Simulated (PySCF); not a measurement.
**NMR shielding calculation of C5H13BN2Si**

C5H13BN2Si, SMILES CN[SiH2][C@H](C#N)B(C)C, computed with GIAO CAM-B3LYP/6-31G* NMR shielding, non-relativistic, gas phase (PySCF 2.14.0).

The geometry comes from this level: GFN2-xTB. Figures and captions count atoms from 1; the log counts them from 0 in places.

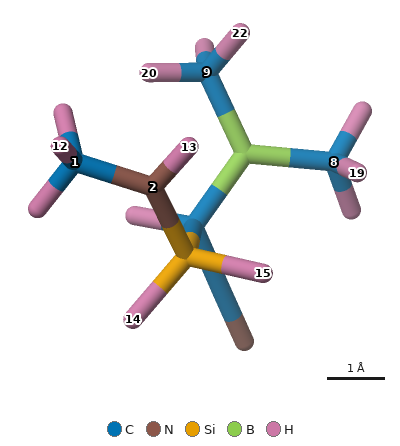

Fig. 1: The structure as given in the input (stick view, seen at a tilt; atoms are numbered from 1 in the order of the input).

### Key numbers

| quantity | value |
| --- | --- |
| outcome | converged |
| total energy | −622.009669 hartree |
| HOMO | −8.20 eV |
| LUMO | 0.52 eV |
| dipole moment | 5.28 D |
| isotropic shielding, C | 87.8 to 183.8 ppm |
| isotropic shielding, N | 14.7 to 245.7 ppm |
| isotropic shielding, Si | 423.5 ppm |
| isotropic shielding, B | 33.5 ppm |
| isotropic shielding, H | 27.3 to 32.9 ppm |
| hardware | 1 CPU thread, shared host |
| wall time | 34 s |
| peak memory | 0.9 GiB |

### Input
```
{"job": {"xc": "CAM-B3LYP", "basis": "6-31G*", "kind": "nmr", "pop": false}, "charge": 0, "multiplicity": 1}
C      2.877826     0.555045    -0.967143
N      1.659549     0.092009    -1.590006
Si     0.723772    -1.247997    -1.070712
C     -0.283342    -0.950158     0.570819
C     -0.976800    -2.158594     0.864897
N     -1.545140    -3.125764     1.102521
B     -1.214494     0.295305     0.350874
C     -2.636967     0.115608    -0.302559
C     -0.682240     1.732839     0.726113
H      2.696567     1.334926    -0.219347
H      3.365327    -0.284203    -0.477108
H      3.555829     0.956849    -1.722789
H      1.207294     0.824672    -2.113819
H      1.667930    -2.329760    -0.788736
H     -0.206389    -1.511947    -2.165429
H      0.457810    -0.786535     1.359945
H     -3.134214    -0.800028     0.012805
H     -3.311589     0.949393    -0.119795
H     -2.522277     0.037584    -1.385416
H      0.395761     1.788285     0.866437
H     -1.137396     2.046524     1.666801
H     -0.967227     2.485330    -0.007464
```

The first line tells a small driver script what to run in PySCF; the rest is the geometry in Å.

Launched with:
```bash
OMP_NUM_THREADS=1 python <driver script> task.json out
```

### What the program printed
```
coarse grid: 18328 points
cycle   1  E = -621.9770984238  dE =  1.078e+00  |g| = 6.577e-01  |ddm| = 4.228e+00
cycle   2  E = -621.9085702658  dE =  6.853e-02  |g| = 9.105e-01  |ddm| = 1.493e+00
cycle   3  E = -622.0840271266  dE = -1.755e-01  |g| = 1.582e-01  |ddm| = 9.080e-01
cycle   4  E = -622.0894126148  dE = -5.385e-03  |g| = 5.144e-02  |ddm| = 1.566e-01
cycle   5  E = -622.0899746009  dE = -5.620e-04  |g| = 1.526e-02  |ddm| = 6.285e-02
cycle   6  E = -622.0900280079  dE = -5.341e-05  |g| = 2.787e-03  |ddm| = 1.502e-02
cycle   7  E = -622.0900299549  dE = -1.947e-06  |g| = 6.933e-04  |ddm| = 3.586e-03
final grid: 171000 points
cycle   8  E = -622.0096615733  dE = -2.449e-05  |g| = 5.175e-03  |ddm| = 1.802e-02
cycle   9  E = -622.0096632038  dE = -1.630e-06  |g| = 4.762e-03  |ddm| = 8.113e-03
cycle  10  E = -622.0096684990  dE = -5.295e-06  |g| = 9.316e-04  |ddm| = 3.980e-03
cycle  11  E = -622.0096686719  dE = -1.729e-07  |g| = 2.847e-04  |ddm| = 9.303e-04
cycle  12  E = -622.0096686878  dE = -1.588e-08  |g| = 9.374e-05  |ddm| = 3.205e-04
cycle  13  E = -622.0096686898  dE = -2.022e-09  |g| = 1.830e-05  |ddm| = 8.637e-05
cycle  14  E = -622.0096686899  dE = -8.845e-11  |g| = 5.032e-06  |ddm| = 2.535e-05
```

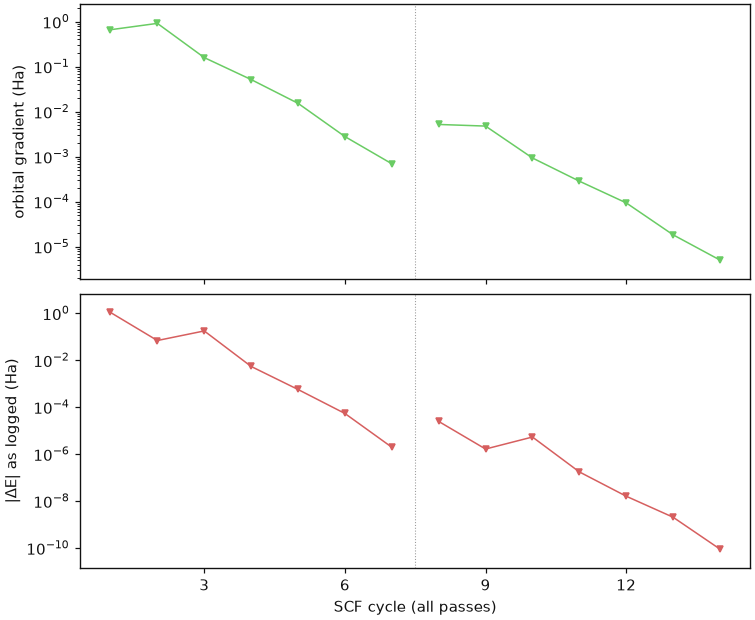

Fig. 2: Convergence of the self-consistent field: orbital gradient and size of the energy change against the SCF cycle. The dotted line marks the change from a coarse to the final integration grid. The first 7 cycles use a coarse grid, the final grid takes over at cycle 8, and the field converges after 14 cycles in all.

```
converged SCF energy = -622.0096686899

GIAO shielding tensors (ppm)
atom      isotropic    diamagn.    paramagn.     s11        s22        s33       span
  0 C      164.119     243.574     -79.455    144.218    154.377    193.763     49.545
  1 N      245.660     320.390     -74.729    232.554    234.058    270.369     37.815
  2 Si     423.503     882.571    -459.068    394.055    415.083    461.370     67.315
  3 C      169.462     256.782     -87.320    146.141    175.270    186.974     40.832
  4 C       87.808     257.289    -169.481    -18.596     -7.954    289.975    308.571
  5 N       14.716     347.100    -332.384   -139.713   -115.456    299.316    439.029
  6 B       33.483     192.687    -159.204    -21.901     -7.413    129.761    151.662
  7 C      183.831     250.137     -66.306    167.224    188.737    195.532     28.307
  8 C      180.429     251.132     -70.703    166.054    181.819    193.413     27.359
  9 H       29.643      30.409      -0.766     24.116     29.535     35.279     11.163
 10 H       29.892      29.377       0.514     26.206     28.402     35.067      8.862
 11 H       29.625      27.918       1.707     24.658     27.496     36.721     12.063
 12 H       32.867      32.920      -0.054     24.864     31.881     41.855     16.990
 13 H       27.285      30.480      -3.196     23.245     26.700     31.909      8.664
 14 H       27.533      31.671      -4.137     23.732     27.070     31.799      8.067
 15 H       29.971      33.181      -3.210     26.376     30.609     32.929      6.553
 16 H       30.762      30.864      -0.102     25.776     31.148     35.361      9.584
 17 H       31.439      30.203       1.236     27.523     30.487     36.307      8.785
 18 H       31.890      31.404       0.486     28.478     30.722     36.471      7.993
 19 H       31.613      33.656      -2.043     27.844     31.338     35.656      7.812
 20 H       31.664      30.181       1.484     27.915     29.926     37.153      9.238
 21 H       31.455      31.838      -0.384     28.311     30.334     35.718      7.406
```

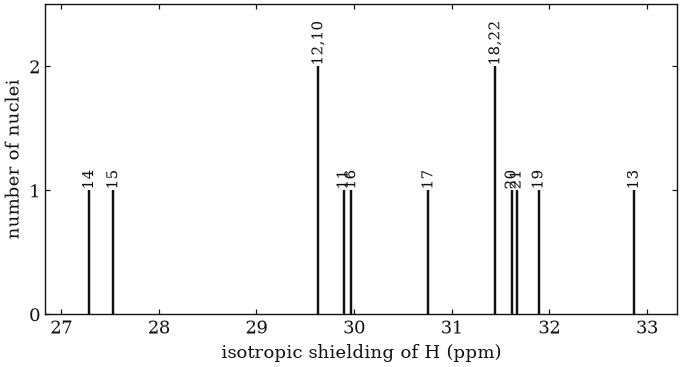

Fig. 3: Isotropic shieldings of the hydrogen nuclei in this fixed geometry, labelled by atom number; shielding grows to the right, so chemical shift grows to the left. The least shielded is H14 (27.3 ppm), the most shielded H13 (32.9 ppm).

Hardware used: one thread of Arm Neoverse V1. The machine was shared with other jobs.
